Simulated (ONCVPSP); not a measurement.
# Pseudopotential generation for Ge: ONCV, PBE

Task: generate the file, and judge it by its errors in other configurations, its logarithmic derivatives, its ghosts and its cutoff.

The numbers are computed with ONCVPSP 4.0.1.1 (patched build) (PBE, scalar-relativistic, spin-unpolarised reference atom).

**1. Settings**

The settings as typed:

- element: germanium (Ge, Z = 32)
- type: optimised norm-conserving Vanderbilt (ONCV)
- frozen core: [Ar]
- valence charge: 14
- reference configuration: 3d10 4s2 4p2
- partial waves: 4s: rc 1.75 bohr, ncon 4, nbas 8, qcut 3.3 1/bohr, 3 projectors, debl 1.6 Ha; 4p: rc 2.05 bohr, ncon 3, nbas 6, qcut 3.3 1/bohr, 2 projectors, debl 0.7 Ha; 3d: rc 1.00 bohr, ncon 4, nbas 8, qcut 19.2 1/bohr, local; f scattering state at 0.47 Ha: rc 2.20 bohr, ncon 4, nbas 9, qcut 5.2 1/bohr, 2 projectors, debl 2.3 Ha
- local potential: the d channel
- core correction: not asked for

The nodes and maxima of the atom's own shells, from an earlier all-electron run, set the scale for the radii.

All-electron outer shells of the reference configuration (PBE, scalar-relativistic, ld1.x):

| shell | level (eV) | outermost node (bohr) | outermost maximum (bohr) |
| --- | --- | --- | --- |
| 3s | -168.49 | 0.26 | 0.54 |
| 3p | -115.62 | 0.23 | 0.54 |
| 3d | -29.31 | – | 0.50 |
| 4s | -11.73 | 0.77 | 1.75 |
| 4p | -3.90 | 0.82 | 2.22 |

**2. The generation run**

Contents of Ge.dat:

```
# ATOM AND REFERENCE CONFIGURATION
# atsym  z   nc   nv     iexc    psfile
  Ge 32.00    5    3        4      upf
#
#   n    l    f
    1    0    2.00
    2    0    2.00
    2    1    6.00
    3    0    2.00
    3    1    6.00
    3    2   10.00
    4    0    2.00
    4    1    2.00
#
# PSEUDOPOTENTIAL AND OPTIMIZATION
# lmax
    3
#
#   l,   rc,      ep,       ncon, nbas, qcut
    0    1.75    0.00    4    8    3.30
    1    2.05    0.00    3    6    3.30
    2    1.00    0.00    4    8   19.20
    3    2.20    0.47    4    9    5.20
#
# LOCAL POTENTIAL
# lloc, lpopt,  rc(5),   dvloc0
    2    5    1.00    0.00
#
# VANDERBILT-KLEINMAN-BYLANDER PROJECTORs
# l, nproj, debl
    0    3    1.60
    1    2    0.70
    2    0    2.30
    3    2    2.30
#
# MODEL CORE CHARGE
# icmod, fcfact, rcfact
    0    0.00    0.00
#
# LOG DERIVATIVE ANALYSIS
# epsh1, epsh2, depsh
   -3.00    5.00    0.02
#
# OUTPUT GRID
# rlmax, drl
    6.00    0.01
#
# TEST CONFIGURATIONS
# ncnf
    4
# nvcnf
#   n    l    f
    3
    3    2   10.00
    4    0    2.00
    4    1    1.00
#
    3
    3    2   10.00
    4    0    2.00
    4    1    0.00
#
    3
    3    2   10.00
    4    0    1.00
    4    1    0.00
#
    3
    3    2   10.00
    4    0    1.00
    4    1    3.00
#
```

Command:

```sh
$ oncvpsp.x < Ge.dat > Ge.out
```

What the program wrote to Ge.out (without the consistency checks and plot data):

```text
ONCVPSP  (Optimized Norm-Conservinng Vanderbilt PSeudopotential)
scalar-relativistic version 4.0.1.1, modified

#   n    l    f        energy (Ha)
    1    0    2.00    -4.0281571E+02
    2    0    2.00    -5.0412488E+01
    2    1    6.00    -4.4051811E+01
    3    0    2.00    -6.1919266E+00
    3    1    6.00    -4.2489733E+00
    3    2   10.00    -1.0771536E+00
    4    0    2.00    -4.3112376E-01
    4    1    2.00    -1.4315416E-01

Reference configufation results
  iterations    25
  all-electron total energy (Ha)   -2.09883316D+03

Begin loop to  construct optimized pseudo wave functions
and semi-local pseudopoentials for all angular momenta

   Wellstate for l =  0  n =  5
     eigenvalue =   1.1689
     asymptotic potential =   1.6689
     half-point radius =  2.9805

   Wellstate for l =  0  n =  6
     eigenvalue =   2.7689
     asymptotic potential =   3.2689
     half-point radius =  3.3326

Calculating optimized projector #   1

 for l=   0

    Fraction of norm inside rc  0.363316
    Optimizing pswf for qcut=   3.29 a_B^-1,  ecut=   5.42 Ha
    Residual kinetic energy error=  7.66D-03 Ha

    Energy error per electron        Cutoff
         Ha          eV             Ha
         0.01000     0.27211        5.07
         0.00100     0.02721       26.28
         0.00010     0.00272       53.60
         0.00001     0.00027       62.92

Calculating optimized projector #   2

 for l=   0

    Fraction of norm inside rc  0.209465
    Optimizing pswf for qcut=   3.29 a_B^-1,  ecut=   5.42 Ha
    Residual kinetic energy error=  3.58D-02 Ha

    Energy error per electron        Cutoff
         Ha          eV             Ha
         0.01000     0.27211        6.99
         0.00100     0.02721       19.72
         0.00010     0.00272       54.78
         0.00001     0.00027       80.45

Calculating optimized projector #   3

 for l=   0

    Fraction of norm inside rc  0.105796
    Optimizing pswf for qcut=   3.29 a_B^-1,  ecut=   5.42 Ha
    Residual kinetic energy error=  1.27D-01 Ha

    Energy error per electron        Cutoff
         Ha          eV             Ha
         0.01000     0.27211       10.47
         0.00100     0.02721       33.35
         0.00010     0.00272       85.56
         0.00001     0.00027       98.70

   Wellstate for l =  1  n =  5
     eigenvalue =   0.5568
     asymptotic potential =   1.0568
     half-point radius =  4.9141

Calculating optimized projector #   1

 for l=   1

    Fraction of norm inside rc  0.268107
    Optimizing pswf for qcut=   3.31 a_B^-1,  ecut=   5.48 Ha
    Residual kinetic energy error=  4.91D-04 Ha

    Energy error per electron        Cutoff
         Ha          eV             Ha
         0.01000     0.27211        1.79
         0.00100     0.02721        2.98
         0.00010     0.00272       20.66
         0.00001     0.00027       35.45

Calculating optimized projector #   2

 for l=   1

    Fraction of norm inside rc  0.200323
    Optimizing pswf for qcut=   3.31 a_B^-1,  ecut=   5.48 Ha
    Residual kinetic energy error=  9.23D-04 Ha

    Energy error per electron        Cutoff
         Ha          eV             Ha
         0.01000     0.27211        2.36
         0.00100     0.02721        5.06
         0.00010     0.00272       14.36
         0.00001     0.00027       39.36

Calculating optimized projector #   1

 for l=   2

    Fraction of norm inside rc  0.797602
    Optimizing pswf for qcut=  19.18 a_B^-1,  ecut= 183.95 Ha
    Residual kinetic energy error=  1.21D-08 Ha

    Energy error per electron        Cutoff
         Ha          eV             Ha
         0.01000     0.27211      104.70
         0.00100     0.02721      124.49
         0.00010     0.00272      140.97
         0.00001     0.00027      154.60

   Wellstate for l =  3  n =  4
     eigenvalue =   0.4700
     asymptotic potential =   0.9700
     half-point radius =  6.3530

   Wellstate for l =  3  n =  6
     eigenvalue =   2.7700
     asymptotic potential =   3.2700
     half-point radius =  4.4681

Calculating optimized projector #   1

 for l=   3

    Fraction of norm inside rc  0.022485
    Optimizing pswf for qcut=   5.19 a_B^-1,  ecut=  13.47 Ha
    Residual kinetic energy error=  2.60D-06 Ha

    Energy error per electron        Cutoff
         Ha          eV             Ha
         0.01000     0.27211        1.80
         0.00100     0.02721        4.47
         0.00010     0.00272        8.37
         0.00001     0.00027       11.58

Calculating optimized projector #   2

 for l=   3

    Fraction of norm inside rc  0.209201
    Optimizing pswf for qcut=   5.19 a_B^-1,  ecut=  13.47 Ha
    Residual kinetic energy error=  2.79D-03 Ha

    Energy error per electron        Cutoff
         Ha          eV             Ha
         0.01000     0.27211       11.22
         0.00100     0.02721       15.76
         0.00010     0.00272       59.30
         0.00001     0.00027       87.07

Construct Vanderbilt / Kleinmman-Bylander projectors

B matrix Hermiticity error, ll=   0
   1   2    1.1868E-04
   1   3   -2.0595E-04
   2   3    1.0904E-04

  Orthonormal projector coefficients  5.1739E+01  1.2380E+01  1.5164E+00

B matrix Hermiticity error, ll=   1
   1   2    2.6939E-05

  Orthonormal projector coefficients  9.4496E+00  5.6432E-01

B matrix Hermiticity error, ll=   3
   1   2   -1.7264E-05

  Orthonormal projector coefficients -9.1976E+00 -2.1501E+00

Pseudoatom total energy  -91.938528

Diagnostic tests using Vanderbilt-Kleinman-Bylander pseudopotentials
  1 or more projectors used as specified by nproj input data

   l    rcore       rmatch      e in        delta e   norm test  slope test

   0   1.7550704   1.8083582  -0.4311238  -0.0000022   1.0000363   1.0000810
   0   1.7550704   1.8083582   1.1688762   0.0000016   1.0001829   1.0001829
   0   1.7550704   1.8083582   2.7688762   0.0000110   1.0002747   1.0002747

   1   2.0504163   2.1126714  -0.1431542   0.0000186   1.0000584   0.9989355
   1   2.0504163   2.1126714   0.5568458   0.0000670   1.0001059   1.0001059

   2   1.0001943   1.0305623  -1.0771536  -0.0000141   0.9999943   1.0000248

   3   2.2030168   2.2699052   0.4700000   0.0000096   1.0000462   1.0000462
   3   2.2030168   2.2699052   2.7700000   0.0000113   0.9995241   0.9995241

 Testing for bound ghosts
   n   l    E NL Schr. Eq   E Basis Diag.   E Cutoff

       0                       -7.479923    112.66  WARNING - GHOST(-)
   1   0       -0.431126       -0.425989    112.66

       1                       -5.774513     36.32  WARNING - GHOST(-)
   2   1       -0.143136       -0.130950     36.32

 Testing for highly-localized positive-energy ghosts
       l    <radius>/rc     E Basis Diag.   E Cutoff

       0        0.834134       49.576491    112.66  WARNING - GHOST(+)

       0        0.400180       93.898358    112.66  WARNING - GHOST(+)

       3        0.350217        2.085309    100.82  WARNING - GHOST(+)

Test configuration 0

   n   l     f        eae           eps        diff
   1   0  2.0000 -402.81570560
   2   0  2.0000  -50.41248757
   2   1  6.0000  -44.05181077
   3   0  2.0000   -6.19192659
   3   1  6.0000   -4.24897334
   3   2 10.0000   -1.07715362   -1.07716768   -1.41D-05
   4   0  2.0000   -0.43112376   -0.43112597   -2.22D-06
   4   1  2.0000   -0.14315416   -0.14313561    1.86D-05

    Total energies and differences
      AE_ref= -2.09883316D+03  AE_tst= -2.09883316D+03  dif=  0.00D+00
      PS_ref= -9.19385280D+01  PS_tst= -9.19385280D+01  dif= -5.68D-14
      PSP excitation error=  5.68D-14

Test configuration 1

   n   l     f        eae           eps        diff
   1   0  2.0000 -403.15060002
   2   0  2.0000  -50.74465659
   2   1  6.0000  -44.38432619
   3   0  2.0000   -6.52362329
   3   1  6.0000   -4.58069972
   3   2 10.0000   -1.40818962   -1.40674052    1.45D-03
   4   0  2.0000   -0.72980429   -0.72985335   -4.91D-05
   4   1  1.0000   -0.41315242   -0.41317763   -2.52D-05

    Total energies and differences
      AE_ref= -2.09883316D+03  AE_tst= -2.09855959D+03  dif=  2.74D-01
      PS_ref= -9.19385280D+01  PS_tst= -9.16649252D+01  dif=  2.74D-01
      PSP excitation error= -3.27D-05

Test configuration 2

   n   l     f        eae           eps        diff
   1   0  2.0000 -403.55957955
   2   0  2.0000  -51.14734444
   2   1  6.0000  -44.78776752
   3   0  2.0000   -6.92516083
   3   1  6.0000   -4.98220147
   3   2 10.0000   -1.80786425   -1.80374100    4.12D-03
   4   0  2.0000   -1.07491036   -1.07490478    5.57D-06

    Total energies and differences
      AE_ref= -2.09883316D+03  AE_tst= -2.09799220D+03  dif=  8.41D-01
      PS_ref= -9.19385280D+01  PS_tst= -9.10974139D+01  dif=  8.41D-01
      PSP excitation error= -1.61D-04

Test configuration 3

   n   l     f        eae           eps        diff
   1   0  2.0000 -404.08879965
   2   0  2.0000  -51.66384468
   2   1  6.0000  -45.30535013
   3   0  2.0000   -7.44173834
   3   1  6.0000   -5.49827965
   3   2 10.0000   -2.31871468   -2.31067230    8.04D-03
   4   0  1.0000   -1.48670540   -1.48464828    2.06D-03

    Total energies and differences
      AE_ref= -2.09883316D+03  AE_tst= -2.09671363D+03  dif=  2.12D+00
      PS_ref= -9.19385280D+01  PS_tst= -8.98194926D+01  dif=  2.12D+00
      PSP excitation error=  4.88D-04

Test configuration 4

   n   l     f        eae           eps        diff
   1   0  2.0000 -402.88231889
   2   0  2.0000  -50.47638987
   2   1  6.0000  -44.11572528
   3   0  2.0000   -6.25782971
   3   1  6.0000   -4.31469004
   3   2 10.0000   -1.14104686   -1.14112386   -7.70D-05
   4   0  1.0000   -0.46624101   -0.46594596    2.95D-04
   4   1  3.0000   -0.16843102   -0.16840357    2.75D-05

    Total energies and differences
      AE_ref= -2.09883316D+03  AE_tst= -2.09854017D+03  dif=  2.93D-01
      PS_ref= -9.19385280D+01  PS_tst= -9.16456354D+01  dif=  2.93D-01
      PSP excitation error=  9.08D-05
```

Run time: 4.5 s. Hardware: 1 thread of Neoverse-V1, shared host.

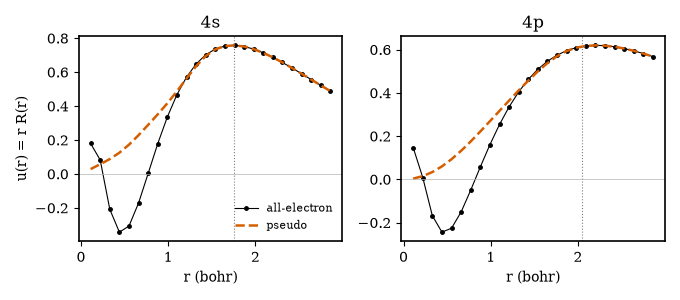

Bound waves of the atom and their pseudo partners (4s, 4p), with the matching radii dotted. The curves join 26 sampled radii, too few to resolve the innermost nodes.

**3. The configuration tests of the same run**

Excitation and ionisation energies from 3d10 4s2 4p2, with the error of the potential.

| valence configuration | charge | ΔE all-electron (eV) | error AE − PS (meV) |
| --- | --- | --- | --- |
| 3d10 4s2 4p1 | +1 | 7.444 | -0.9 |
| 3d10 4s2 4p0 | +2 | 22.883 | -4.4 |
| 3d10 4s1 4p0 | +3 | 57.675 | +13 |
| 3d10 4s1 4p3 | 0 | 7.972 | +2.5 |

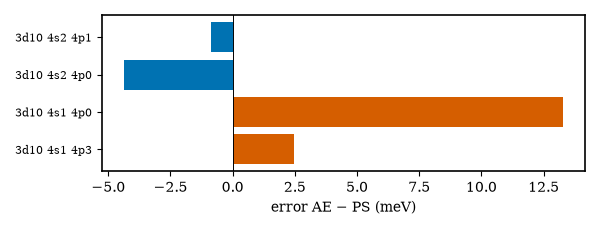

Error of the potential in each test configuration.

**4. Logarithmic derivatives**

Taken from the files of the generation run. The phase is arctan(r·R′/R) of the radial function R, unwrapped, with energies in Ha. A pole is an energy at which the radial function vanishes at the test radius. The pseudo phase is shifted by a multiple of π to meet the all-electron one at the reference energy. Levels narrower than the energy grid can be missing from the poles. The last column is the largest difference on the grid between −0.5 and +0.5 Ha.

| channel | radius (bohr) | reference (Ha) | poles AE | poles PS | window around the reference with phases within 0.05 rad (Ha) | largest difference near zero (rad) |
| --- | --- | --- | --- | --- | --- | --- |
| s | 1.78 | -0.43 | 1.92 | 1.92 | the whole range | 0.000 |
| p | 2.08 | -0.14 | 1.54 | 1.54 | below 3.3 | 0.000 |
| d | 1.01 | -1.08 | 0.42 | 0.50 | below 2.4 | 0.011 |
| f | 2.23 | 0.47 | 3.06 | 2.07, 3.06 | below 2.0 | 0.000 |

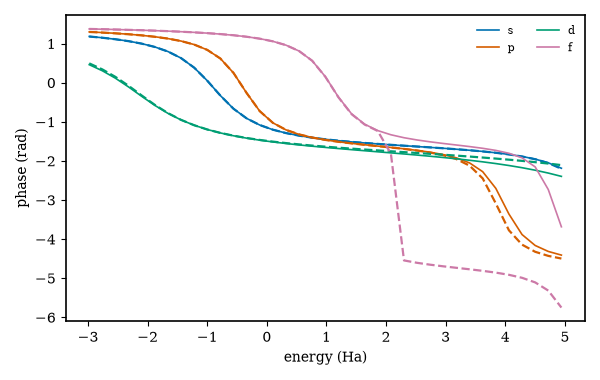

All-electron (solid) and pseudo (dashed) phases against energy.

**5. Convergence and ghost test**

From the same output: the cutoffs (Ha) at which the residual kinetic energy of the hardest occupied pseudo-wave falls to 1 and 0.1 mHa per electron are 124 Ha and 141 Ha.

The program's own ghost test: GHOST(-) flagged for s at -203.5 eV, p at -157.1 eV; GHOST(+) flagged for s at 1349.0 eV, s at 2555.1 eV, f at 56.7 eV.

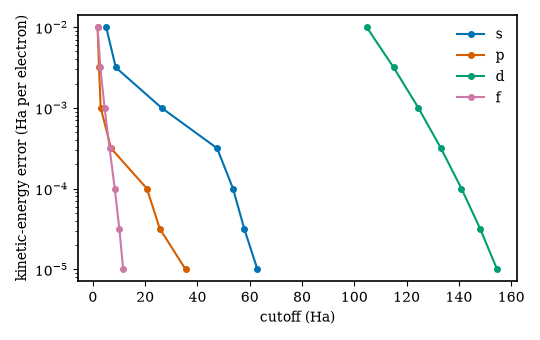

Convergence profile of the first projector's wave in each channel.

**6. Summary of results**

| quantity | value |
| --- | --- |
| cutoffs for 1 and 0.1 mHa per electron, occupied waves | 124 Ha and 141 Ha |
| bound ghosts | s at -203.54 eV, p at -157.13 eV |
| GHOST(+) flags | s at 1349 eV, f at 57 eV (1 near or above the test basis's cutoff) |
| largest test error (AE − PS) | +13 meV, for 3d10 4s1 4p0 |
| largest phase difference near zero energy, channels read | 0.011 rad |

In words: A bound ghost (s, p) makes it unfit for use: electrons can fall into a state that the atom doesn't have. The worst unpolarised test, 3d10 4s1 4p0, is off by 13 meV on 57.7 eV; by total energies transferability rates as good. Atomic tests can pass in spite of a ghost, since they solve only for the levels asked. It counts as very hard, with 124 Ha needed at the looser tolerance. At the looser tolerance the 3d wave is the slowest; 4s needs 26 Ha. Near zero energy the phases of the channels with partial waves agree within 0.011 rad. The pseudo curves have a pole with no partner nearby in the atom's: f at 2.07 Ha. At positive energy that is a spurious or a displaced resonance. The program also flags highly localised states, GHOST(+) (s, f). These are tests on the free atom; a crystal test is still owed.
